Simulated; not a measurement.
**CuPbF6: a trial structure relaxed**

Aim: relax CuPbF6 from this start, ZrTiF6 type (Fm-3m, No. 225), and see where it ends.

Method: DFT PBE, scalar-relativistic, plane waves, PAW.

## (1) Starting point

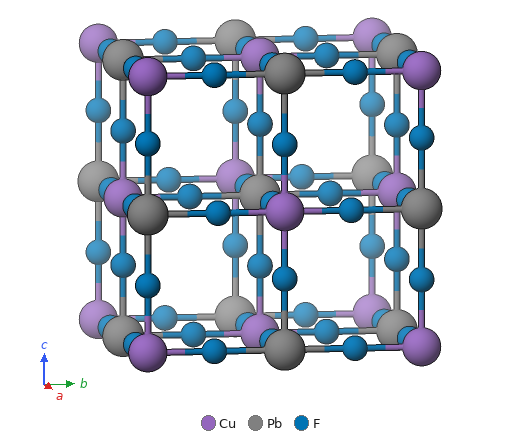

The starting structure, seen slightly off an axis (copper purple, lead grey, fluorine blue). Atoms on the faces are drawn again on the opposite ones. The cell drawn here is the conventional one.

Coordinates:

```cif
data_structure
_symmetry_space_group_name_H-M 'Fm-3m'
_symmetry_Int_Tables_number 225
_cell_length_a 7.9774
_cell_length_b 7.9774
_cell_length_c 7.9774
_cell_angle_alpha 90.000
_cell_angle_beta 90.000
_cell_angle_gamma 90.000
_cell_volume 507.67
loop_
_atom_site_label
_atom_site_type_symbol
_atom_site_symmetry_multiplicity
_atom_site_Wyckoff_symbol
_atom_site_fract_x
_atom_site_fract_y
_atom_site_fract_z
_atom_site_occupancy
Cu1 Cu 4 a 0.00000 0.00000 0.00000 1
Pb1 Pb 4 b 0.50000 0.00000 0.00000 1
F1 F 24 e 0.50000 0.00000 0.74318 1
```

## (2) A first look at the start

File input.yaml:

```yaml
crystal:
  lattice:
    - [0.0, 3.9886968053, 3.9886968053]
    - [3.9886968053, 0.0, 3.9886968053]
    - [3.9886968053, 3.9886968053, 0.0]
  atoms:
    - { symbol: Cu, position: [0.0, 0.0, 0.0], spin: 1.0 }
    - { symbol: Pb, position: [0.5, 0.5, 0.5] }
    - { symbol: F, position: [0.24318, 0.24318, 0.75682] }
    - { symbol: F, position: [0.75682, 0.75682, 0.24318] }
    - { symbol: F, position: [0.75682, 0.24318, 0.24318] }
    - { symbol: F, position: [0.24318, 0.75682, 0.75682] }
    - { symbol: F, position: [0.24318, 0.75682, 0.24318] }
    - { symbol: F, position: [0.75682, 0.24318, 0.75682] }
basis:
  ecutwfc: 420
kpoints:
  mp_grid: { grid: [4, 4, 4] }
hamiltonian:
  xc: pbe
scf:
  occupations: { method: gaussian, width: 0.1 }
  lower_state_search: "off"
output:
  forces: true
  stress: true
  eigenvalues: true
  populations: true
magnetization:
  spin_polarized: true
```

Started as:

```console
dft run input.yaml --threads 1 --pin off --max-ram 2560MiB --backend cpu --events-out ev --progress --plain --runs-dir out
```

Standard output (excerpt; [...] marks lines left out):

```text
Warning: RAYON_NUM_THREADS=1 ignored (pool sized by the plan → 1); use --threads N
[...]
Pseudopotentials: kind: paw
Pseudopotential: Cu, paw, valence charge 19, recommended cutoff 420 eV (normal), Cu.paw
Pseudopotential: Pb, paw, valence charge 14, recommended cutoff 420 eV (normal), Pb.paw
Pseudopotential: F, paw, valence charge 7, recommended cutoff 420 eV (normal), F.paw
Functional definition: PBE
[...]
Crystal: 8 atoms, lattice volume = 126.918 Å³
Basis set: ecut = 420 eV, 2445 PW (Γ), exchange–correlation on 80×80×80 points (8 copies of the dense FFT grid, shifted against one another)
Bands: 46, of which v1, the nominal top of the filled ones, is band 38 counted from 1 (37 counted from 0)
Symmetry: 48 space group operations
Space group: Fm-3m (ITA 225), of the structure as read, at distance tolerance 5.0e-5 Å
Magnetic group: BNS 225.116 (UNI 1618), of the structure as read, at distance tolerance 5.0e-5 Å
k-points: 8 of 64
[...]
Starting moments: Σ|m| = 1 μB on 1 of 8 sites
[...]
SCF iter   1: F=—  HF=-23385.032343 eV  |F-HF|=—  |Δ(HF+E_count)|=         —  Δρ=1.24e-1 (↑4.85e-2 ↓1.24e-1)  dr2=2.87e1  dr2_m=2.14e0  M=0.148 μB ∫|m|=0.162 μB  β_m=0.30  ethr=3.10e-3  ⟨swp⟩=6.2  Hψ=2958  notcnv=0  defer=5
[...]
spin=Collinear: Resta preconditioning applied to the charge; magnetization (m = ρ↑ − ρ↓) channel mixes plain (no charge-response kernel on spin).
[...]
SCF converged after 14 iterations
Magnetization: 1.0000 μB (38.0000 up, 37.0000 down)
Absolute magnetization: 1.1005 μB (∫|ρ↑−ρ↓|, with the PAW one-centre terms)
Spin contamination: 0.0132 ħ² per cell (⟨S²⟩ above its minimum at these occupations)
[...]
Free energy (F): -23378.685862 eV
[...]
E sigma→0 (E₀):  -23378.681439 eV
Entropy (-TS):   -0.008845 eV (-1.106 meV/atom)
Fermi energy:    2.881144 eV
[...]
--- Forces (eV/Å), atoms counted from 1 ---
  atom   1  Cu     0.00000000     0.00000000     0.00000000
  atom   2  Pb     0.00000000    -0.00000000    -0.00000000
  atom   3  F      0.00000000    -0.00000000    -0.62407247
  atom   4  F      0.00000000     0.00000000     0.62407247
  atom   5  F     -0.62407247     0.00000000    -0.00000000
  atom   6  F      0.62407247    -0.00000000     0.00000000
  atom   7  F     -0.00000000    -0.62407247     0.00000000
  atom   8  F      0.00000000     0.62407247    -0.00000000
[...]
--- Stress (GPa, compression-positive) ---
        9.101762      -0.000000       0.000000
        0.000000       9.101762       0.000000
        0.000000       0.000000       9.101762
  P = ⅓ Tr σ = 9.1018 GPa (91.018 kbar)
--- Band table (eV; the first three rows and the last of 16) ---
[...]
--- Löwdin populations: 8 sites ---
  site symbol       q [e]    m [muB]
     0     Cu     17.5159     0.7263
     1     Pb     12.0483    -0.0351
     2      F      7.5154     0.0494
     3      F      7.5154     0.0494
     4      F      7.5154     0.0494
     5      F      7.5154     0.0494
     6      F      7.5154     0.0494
     7      F      7.5154     0.0494
  spilling = 0.004576 (of n_electrons = 75.000000)
```

Wall time 12 s (1 thread of Arm Neoverse V1, shared host); peak memory 0.43 GiB.

By site:

```
atom  moment in the atom's sphere (μB)  Löwdin electrons
 Cu1                              0.77             17.52
 Pb2                              0.00             12.05
  F3                              0.04              7.52
  F4                              0.04              7.52
  F5                              0.04              7.52
  F6                              0.04              7.52
  F7                              0.04              7.52
  F8                              0.04              7.52
```

The Löwdin counts miss 0.34 of the 75 electrons, which the atomic orbitals do not span, so they are no charges.

Read-out: pressure 9.1 GPa, largest force 0.62 eV/Å, gap on this mesh none (metal). With stress or forces this large, a rough relaxation on a coarse mesh goes ahead of the careful one.

## (3) Coarse relaxation

Changes to input.yaml since step 2:

```diff
@@ -6,3 +6,3 @@
   atoms:
-    - { symbol: Cu, position: [0.0, 0.0, 0.0], spin: 1.0 }
+    - { symbol: Cu, position: [0.0, 0.0, 0.0], spin: 0.85 }
     - { symbol: Pb, position: [0.5, 0.5, 0.5] }
@@ -30 +30,6 @@
   spin_polarized: true
+relax:
+  adjacent_minimum: "off"
+  f_tol: 0.04
+  max_steps: 70
+  cell: { stress_tol: 0.4 }
```

Started as:

```console
dft run input.yaml --threads 1 --pin off --max-ram 2560MiB --backend cpu --events-out ev --progress --plain --runs-dir out
```

Standard output:

```text
Warning: RAYON_NUM_THREADS=1 ignored (pool sized by the plan → 1); use --threads N
Engine: dft, aarch64-unknown-linux-gnu
Pseudopotentials: kind: paw
Pseudopotential: Cu, paw, valence charge 19, recommended cutoff 420 eV (normal), Cu.paw
Pseudopotential: Pb, paw, valence charge 14, recommended cutoff 420 eV (normal), Pb.paw
Pseudopotential: F, paw, valence charge 7, recommended cutoff 420 eV (normal), F.paw
Functional definition: PBE
  parameter kappa = 0.804
  parameter beta = 0.06672455060314922
  exchange = pbe_x(kappa = kappa, mu = beta*pi^2/3)
  correlation = pbe_c(beta = beta)
Crystal: 8 atoms, lattice volume = 126.918 Å³
Basis set: ecut = 420 eV, 2445 PW (Γ), exchange–correlation on 80×80×80 points (8 copies of the dense FFT grid, shifted against one another)
Bands: 46, of which v1, the nominal top of the filled ones, is band 38 counted from 1 (37 counted from 0)
Symmetry: 48 space group operations
Space group: Fm-3m (ITA 225), of the structure as read, at distance tolerance 5.0e-5 Å
Magnetic group: BNS 225.116 (UNI 1618), of the structure as read, at distance tolerance 5.0e-5 Å
k-points: 8 of 64
Non-local potential: Cu, projectors of the file, l = 0: 3, l = 1: 2, l = 2: 3, l = 3: 1
Non-local potential: Pb, projectors of the file, l = 0: 2, l = 1: 2, l = 2: 2, l = 3: 2
Non-local potential: F, projectors of the file, l = 0: 2, l = 1: 2, l = 2: 1
PAW form: soft (Blöchl's): semilocal exchange-correlation on the pseudo side does not see the compensation charge
PAW one-centre angular grid: Cu, 590 points (default); XC on 64 Gauss nodes
PAW one-centre angular grid: Pb, 590 points (default); XC on 64 Gauss nodes
PAW one-centre angular grid: F, 110 points (default); XC on 64 Gauss nodes
Initial density: superposition of atomic densities (chi_scale 0.1, normalization cell, long waves kept (reshape's long-wave potential 0.06 eV rms))
Starting moments: Σ|m| = 0.85 μB on 1 of 8 sites
Initial wavefunctions: pseudopotential atomic-orbital guess
Functional: x = pbe(κ = 0.804, μ = 0.2195149727645171), c = pbe(β = 0.06672455060314922)
SCF iter   1: F=—  HF=-23385.100063 eV  |F-HF|=—  |Δ(HF+E_count)|=         —  Δρ=1.17e-1 (↑5.31e-2 ↓1.17e-1)  dr2=2.87e1  dr2_m=1.55e0  M=0.128 μB ∫|m|=0.139 μB  β_m=0.30  ethr=3.10e-3  ⟨swp⟩=6.2  Hψ=2972  notcnv=0  defer=5
preconditioner: auto → none  [metal: Δε(μ)=0.086 eV  Ē_g=18.022 eV  σ=0.100 eV  W_gap=0.44  n_scr=26 (ndim 8)  ℏωp=27.0 eV  f_vac=0.279  D(μ)=10.96/eV (n_scr^D=136)  sad-step TF]
SCF iter   2: F=—  HF=-23379.314177 eV  |F-HF|=—  |Δ(HF+E_count)|=    5.79e0  Δρ=3.59e-2 (↑2.50e-2 ↓3.59e-2)  dr2=3.60e0  dr2_m=1.38e-1  M=0.633 μB ∫|m|=0.640 μB  β_m=0.30  ethr=3.10e-3  ⟨swp⟩=3.0  Hψ=1866  notcnv=0  defer=26
preconditioner: auto → Resta (q_TF=auto, 2.499 Å⁻¹)  ε∞=3.4  [insulator: Δε(μ)=0.163 eV  Ē_g=17.370 eV  σ=0.100 eV  W_gap=0.63  n_scr=26 (ndim 8)  ℏωp=27.0 eV  f_vac=0.278  D(μ)=1.36/eV (n_scr^D=8)  ε∞_Penn≈3.4]
spin=Collinear: Resta preconditioning applied to the charge; magnetization (m = ρ↑ − ρ↓) channel mixes plain (no charge-response kernel on spin).
SCF iter   3: F=—  HF=-23378.471421 eV  |F-HF|=—  |Δ(HF+E_count)|=   8.43e-1  Δρ=1.76e-2 (↑1.53e-2 ↓1.76e-2)  dr2=1.01e0  dr2_m=1.77e-2  M=0.696 μB ∫|m|=0.712 μB  β_m=0.30  ethr=3.10e-3  ⟨swp⟩=2.0  Hψ=1045  notcnv=0  defer=26
SCF iter   4: F=—  HF=-23378.505769 eV  |F-HF|=—  |Δ(HF+E_count)|=   3.43e-2  Δρ=2.08e-2 (↑6.57e-3 ↓2.08e-2)  dr2=2.57e-1  dr2_m=1.78e-1  M=0.918 μB ∫|m|=0.955 μB  β_m=1.00  ethr=1.34e-3  ⟨swp⟩=2.9  Hψ=1631  notcnv=0  defer=26
SCF iter   5: F=—  HF=-23378.584286 eV  |F-HF|=—  |Δ(HF+E_count)|=   7.85e-2  Δρ=8.15e-3 (↑2.38e-3 ↓8.15e-3)  dr2=7.98e-2  dr2_m=1.35e-2  M=0.999 μB ∫|m|=1.061 μB  β_m=1.00  ethr=3.42e-4  ⟨swp⟩=2.0  Hψ=1266  notcnv=0  defer=26
SCF iter   6: F=—  HF=-23378.618843 eV  |F-HF|=—  |Δ(HF+E_count)|=   3.46e-2  Δρ=3.30e-3 (↑2.65e-3 ↓3.30e-3)  dr2=1.70e-2  dr2_m=2.19e-4  M=1.000 μB ∫|m|=1.074 μB  β_m=0.30  ethr=1.06e-4  ⟨swp⟩=2.1  Hψ=1293  notcnv=0  defer=26
Mixer restart at iter 6: flushing history
spin-set hold released at iteration 6 (site moments contracting): the magnetisation degrees of freedom join the quasi-Newton model from the next iteration; the mixer history was flushed
SCF iter   7: F=—  HF=-23378.650608 eV  |F-HF|=—  |Δ(HF+E_count)|=   3.18e-2  Δρ=1.52e-3 (↑1.52e-3 ↓1.21e-3)  dr2=2.05e-3  dr2_m=5.14e-4  M=1.000 μB ∫|m|=1.086 μB  β_m=0.62  ethr=2.26e-5  ⟨swp⟩=2.0  Hψ=1253  notcnv=0  defer=26
SCF iter   8: F=—  HF=-23378.695882 eV  |F-HF|=—  |Δ(HF+E_count)|=   4.53e-2  Δρ=5.16e-3 (↑3.36e-3 ↓5.16e-3)  dr2=5.83e-2  dr2_m=1.16e-3  M=1.000 μB ∫|m|=1.092 μB  β_m=0.50  ethr=2.73e-6  ⟨swp⟩=2.7  Hψ=1443  notcnv=0  defer=26
SCF iter   9: F=—  HF=-23378.685730 eV  |F-HF|=—  |Δ(HF+E_count)|=   1.02e-2  Δρ=6.78e-4 (↑5.40e-4 ↓6.78e-4)  dr2=1.14e-4  dr2_m=3.98e-4  M=1.000 μB ∫|m|=1.110 μB  β_m=0.61  ethr=2.73e-6  ⟨swp⟩=2.7  Hψ=1503  notcnv=0  defer=26
SCF iter  10: F=—  HF=-23378.685801 eV  |F-HF|=—  |Δ(HF+E_count)|=   7.19e-5  Δρ=3.34e-4 (↑1.68e-4 ↓3.34e-4)  dr2=7.69e-5  dr2_m=5.66e-5  M=1.000 μB ∫|m|=1.111 μB  β_m=0.69  ethr=1.51e-7  ⟨swp⟩=2.0  Hψ=1230  notcnv=0  defer=26
SCF iter  11: F=—  HF=-23378.685874 eV  |F-HF|=—  |Δ(HF+E_count)|=   7.21e-5  Δρ=1.45e-4 (↑5.52e-5 ↓1.45e-4)  dr2=3.76e-5  dr2_m=2.55e-6  M=1.000 μB ∫|m|=1.111 μB  β_m=0.81  ethr=1.02e-7  ⟨swp⟩=2.0  Hψ=1165  notcnv=0  defer=26
SCF iter  12: F=—  HF=-23378.685863 eV  |F-HF|=—  |Δ(HF+E_count)|=   1.07e-5  Δρ=1.37e-5 (↑7.13e-6 ↓1.37e-5)  dr2=6.36e-7  dr2_m=2.51e-8  M=1.000 μB ∫|m|=1.111 μB  β_m=0.91  ethr=5.01e-8  ⟨swp⟩=2.0  Hψ=794  notcnv=0  defer=26
SCF iter  13: F=—  HF=-23378.685862 eV  |F-HF|=—  |Δ(HF+E_count)|=   6.75e-7  Δρ=1.30e-5 (↑5.71e-6 ↓1.30e-5)  dr2=3.66e-7  dr2_m=1.81e-8  M=1.000 μB ∫|m|=1.111 μB  β_m=0.95  ethr=8.48e-10  ⟨swp⟩=2.0  Hψ=920  notcnv=0  defer=26
SCF iter  14: F=-23378.685862 eV  HF=-23378.685862 eV  |F-HF|=7.57e-9  |Δ(HF+E_count)|=   2.79e-7  Δρ=2.60e-6 (↑9.35e-7 ↓2.60e-6)  dr2=1.11e-8  dr2_m=9.79e-10  M=1.000 μB ∫|m|=1.111 μB  ethr=1.33e-10  ⟨swp⟩=10.8  Hψ=3537  notcnv=0
SCF 1 converged in 14 iterations: F = -23378.685862 eV  dr2 = 1.11e-8
relax step   1: F+E_penalty+E_count = -23378.68586190 eV  Δ(F+E_penalty+E_count) = +0.000e0 eV  max|allowed force component| = 6.241e-1 eV/Å  Δτ_max = 0.0000 Å  P = +9.102 GPa  Ω = 126.918 Å³  (14 SCF iters, dr2 threshold 1.00e-7 eV, accepted)
[... 23 lines left out ...]
relax step   2: F+E_penalty+E_count = -23378.96100491 eV  Δ(F+E_penalty+E_count) = -2.751e-1 eV  max|allowed force component| = 6.268e-2 eV/Å  Δτ_max = 0.0225 Å  P = +1.451 GPa  Ω = 135.294 Å³  energy of the carried Pulay correction = -2.892e-2 eV  (11 SCF iters, dr2 threshold 8.00e-7 eV, accepted)
[... 12 lines left out ...]
relax step   3: F+E_penalty+E_count = -23378.96485552 eV  Δ(F+E_penalty+E_count) = -3.851e-3 eV  max|allowed force component| = 8.521e-3 eV/Å  Δτ_max = 0.0032 Å  P = +0.230 GPa  Ω = 136.960 Å³  energy of the carried Pulay correction = -3.446e-2 eV  (7 SCF iters, dr2 threshold 8.00e-7 eV, accepted)
[... 14 lines left out ...]
relax step   4: F+E_penalty+E_count = -23379.02184769 eV  Δ(F+E_penalty+E_count) = -5.699e-2 eV  max|allowed force component| = 1.007e-2 eV/Å  Δτ_max = 0.0000 Å  P = +1.030 GPa  Ω = 136.960 Å³  stress off target by 1.03e0 GPa  SCF on the basis re-selected at this cell (its energy is not comparable with the rows above)  (8 SCF iters)
[... 13 lines left out ...]
relax step   5: F+E_penalty+E_count = -23379.02203785 eV  Δ(F+E_penalty+E_count) = -1.902e-4 eV  max|allowed force component| = 2.184e-2 eV/Å  Δτ_max = 0.0016 Å  P = +0.188 GPa  Ω = 138.345 Å³  energy of the carried Pulay correction = -4.982e-3 eV  (6 SCF iters, dr2 threshold 8.00e-7 eV, accepted)
[... 12 lines left out ...]
relax step   6: F+E_penalty+E_count = -23379.02678823 eV  Δ(F+E_penalty+E_count) = -4.750e-3 eV  max|allowed force component| = 2.191e-2 eV/Å  Δτ_max = 0.0000 Å  P = +0.212 GPa  Ω = 138.345 Å³  stress off target by 2.12e-1 GPa  SCF on the basis re-selected at this cell (its energy is not comparable with the rows above)  (7 SCF iters)
basis re-selected at this cell: Δ(F+E_penalty+E_count) = -4.750e-3 eV, ΔP = +0.024 GPa vs the last step (what re-selecting the basis moved, of the pressure what is left beyond the Pulay correction that the steps carried, after the strain that the cell walked since its last selection, with what the two solves' SCF thresholds leave and, on support functions, any second-order correction that the steps lacked; it is no measure of the basis error at this ecutwfc). This SCF's stress stands 2.12e-1 GPa from its target on what of the cell is left free (relax.cell.stress_tol is 4.00e-1 GPa) and its largest allowed force component is 2.19e-2 eV/Å (relax.f_tol is 4.00e-2 eV/Å): within both
SCF converged after 7 iterations
an eigenvalue changed by more than its tolerance at an iteration that met the thresholds in force, so the SCF went on 1 time: the last check found none over its tolerance
Magnetization: 1.0309 μB (38.0155 up, 36.9845 down)
Absolute magnetization: 1.1630 μB (∫|ρ↑−ρ↓|, with the PAW one-centre terms)
Spin contamination: 0.0232 ħ² per cell (⟨S²⟩ above its minimum at these occupations)
Per-site moments (μB) at R_I (Å): [(0.7947993061913842, 0.8119674747784102), (-0.01206203802991242, 0.8813391441639359), (0.044609664423449144, 0.8119674747784102), (0.044609664423449144, 0.8119674747784106), (0.044609664423449054, 0.8119674747784102), (0.044609664423448984, 0.8119674747784106), (0.04460966442344903, 0.8119674747784102), (0.04460966442344901, 0.8119674747784106)]
Free energy (F): -23379.026788 eV
Harris-Foulkes:  -23379.026788 eV  (|F-HF|=9.17e-10)
Internal energy: -23379.017471 eV  (E = F + TS)
E sigma→0 (E₀):  -23379.022129 eV
Entropy (-TS):   -0.009318 eV (-1.165 meV/atom)
Fermi energy:    1.547757 eV
--- Per-component energies (eV) ---
  E_band       = -1088.700999
  E_kinetic    = 1815.132656
  E_local      = -12652.907078  (includes V_loc(G=0)·N_el)
  E_nonlocal   = 1181.946621
  E_hartree    = 5300.989491
  E_xc         = -778.789448
  E_vxc        = -848.716841  (∫ρ·V_xc dr)
  E_paw        = -13275.673804  (= ΣΔE_a)
  E_vpaw       = -1186.146339  (= ΣTr[D̂ρ^β])
  E_aug_tail   = 0.012944  (compensation charges beyond the density's cutoff)
  E_ewald      = -4969.728853
  E_smearing   = -0.009318  (= −TS)
  E_closure    = -0.000000  (closes the sum)
  Σ components = -23379.026788   (vs F -23379.026788, Δ=0.00e0)
--- Forces (eV/Å), atoms counted from 1 ---
  atom   1  Cu    -0.00000000     0.00000000    -0.00000000
  atom   2  Pb     0.00000000    -0.00000000     0.00000000
  atom   3  F      0.00000000    -0.00000000     0.02190809
  atom   4  F     -0.00000000     0.00000000    -0.02190809
  atom   5  F      0.02190809    -0.00000000    -0.00000000
  atom   6  F     -0.02190809     0.00000000     0.00000000
  atom   7  F      0.00000000     0.02190809     0.00000000
  atom   8  F     -0.00000000    -0.02190809    -0.00000000
  max |Σ_I F_I| component: 7.17e-18 eV/Å
--- Stress (GPa, compression-positive) ---
        0.212199      -0.000000      -0.000000
       -0.000000       0.212199       0.000000
       -0.000000      -0.000000       0.212199
  P = ⅓ Tr σ = 0.2122 GPa (2.122 kbar)
--- Band table (eV; the first three rows and the last of 16) ---
  k-point 0 ↑: bands = ["-111.5330", "-68.8697", "-68.8697", "-68.8697", "-20.7953", "-20.3480", "-20.3480", "-20.2364", "-20.2364", "-20.2364", "-14.0020", "-14.0020", "-14.0020", "-13.8115", "-13.8115", "-7.0564", "-3.6524", "-3.6524", "-3.6524", "-3.2590", "-3.2590", "-2.4149", "-2.4149", "-2.4149", "-0.9592", "-0.9592", "-0.9592", "-0.8620", "-0.8620", "-0.8620", "-0.3454", "-0.3454", "-0.3454", "-0.1881", "-0.1881", "-0.1881", "0.9575", "0.9575", "1.3828", "8.8929", "9.6575", "9.6575", "9.6575", "11.6950", "12.0331", "14.2178"]
[... 3 lines left out ...]
--- Relaxed structure (4 steps of the walk, 4 accepted, 2 SCFs on fresh bases) ---
  F+E_penalty+E_count = -23379.02678823 eV   max|allowed force component| = 2.191e-2 eV/Å   (the final SCF, on the basis selected at the relaxed cell)
  cell:  # Å, volume = 138.3455 Å³
    - [2.6432242420645883e-34, 4.104985742890537, 4.104985742890537]
    - [4.104985742890537, -1.9107645123358462e-35, 4.104985742890537]
    - [4.104985742890537, 4.104985742890537, 4.044451551110874e-34]
  atoms:
    - { symbol: Cu, position: [-3.023982457847914e-19, -7.814786127022757e-20, 1.257161246521042e-19] }
    - { symbol: Pb, position: [0.5, 0.5, 0.5] }
    - { symbol: F, position: [0.2397579580966771, 0.2397579580966771, 0.7602420419033229] }
    - { symbol: F, position: [0.7602420419033228, 0.7602420419033228, 0.23975795809667722] }
    - { symbol: F, position: [0.7602420419033229, 0.2397579580966771, 0.2397579580966771] }
    - { symbol: F, position: [0.23975795809667722, 0.7602420419033228, 0.7602420419033229] }
    - { symbol: F, position: [0.2397579580966771, 0.7602420419033229, 0.2397579580966771] }
    - { symbol: F, position: [0.7602420419033228, 0.23975795809667722, 0.7602420419033229] }
--- Löwdin populations: 8 sites ---
  site symbol       q [e]    m [muB]
     0     Cu     17.4786     0.7425
     1     Pb     12.1475    -0.0507
     2      F      7.5090     0.0543
     3      F      7.5090     0.0543
     4      F      7.5090     0.0543
     5      F      7.5090     0.0543
     6      F      7.5090     0.0543
     7      F      7.5090     0.0543
  spilling = 0.004266 (of n_electrons = 75.000000)
```

Wall time 55 s (1 thread of Arm Neoverse V1, shared host); peak memory 0.48 GiB.

Relaxation path:

| step | energy from step 1 (eV/cell) | largest force component (eV/Å) | pressure (GPa) | volume (Å³) |
| --- | --- | --- | --- | --- |
| 1 | 0.0000 | 0.6241 | 9.10 | 126.92 |
| 2 | -0.2751 | 0.0627 | 1.45 | 135.29 |
| 3 | -0.2790 | 0.0085 | 0.23 | 136.96 |
| 4 | -0.3360 | 0.0101 | 1.03 | 136.96 |
| 5 | -0.3362 | 0.0218 | 0.19 | 138.35 |
| 6 | -0.3409 | 0.0219 | 0.21 | 138.35 |

Step 1 is the start. Steps 4, 6 each repeat the geometry before them on a plane-wave basis chosen anew, so the energy can jump there without any move.

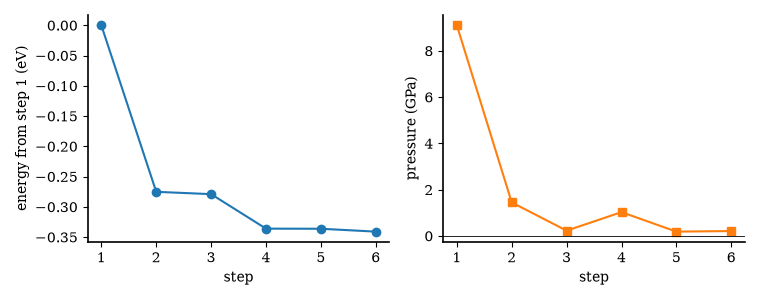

Energy and pressure along the relaxation.

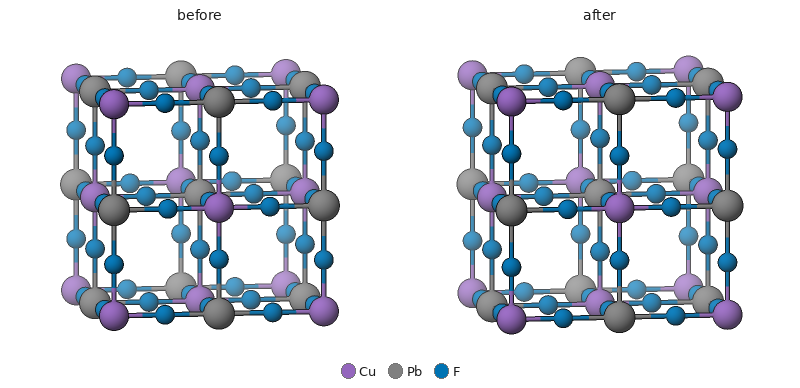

Before and after, at one scale.

Lengths and angles in the start's conventional setting:

|  | before | after | change |
| --- | --- | --- | --- |
| a (Å) | 7.977 | 8.210 | +2.9 % |
| b (Å) | 7.977 | 8.210 | +2.9 % |
| c (Å) | 7.977 | 8.210 | +2.9 % |
| volume (Å³/atom) | 15.86 | 17.29 | +9.0 % |
| shortest distance (Å) | 1.940 | 1.968 | +1.5 % |
| space group (0.01 Å) | Fm-3m | Fm-3m | same |

The run keeps the 48 symmetry operations of the start, so it could not have lowered the symmetry.

Per atom:

```csv
atom,moment in the atom's sphere (μB),Löwdin electrons
Cu1,0.79,17.48
Pb2,-0.01,12.15
F3,0.04,7.51
F4,0.04,7.51
F5,0.04,7.51
F6,0.04,7.51
F7,0.04,7.51
F8,0.04,7.51
```

The Löwdin counts miss 0.32 of the 75 electrons, which the atomic orbitals do not span, so they are no charges.

(Continued in part 2 of 2.)
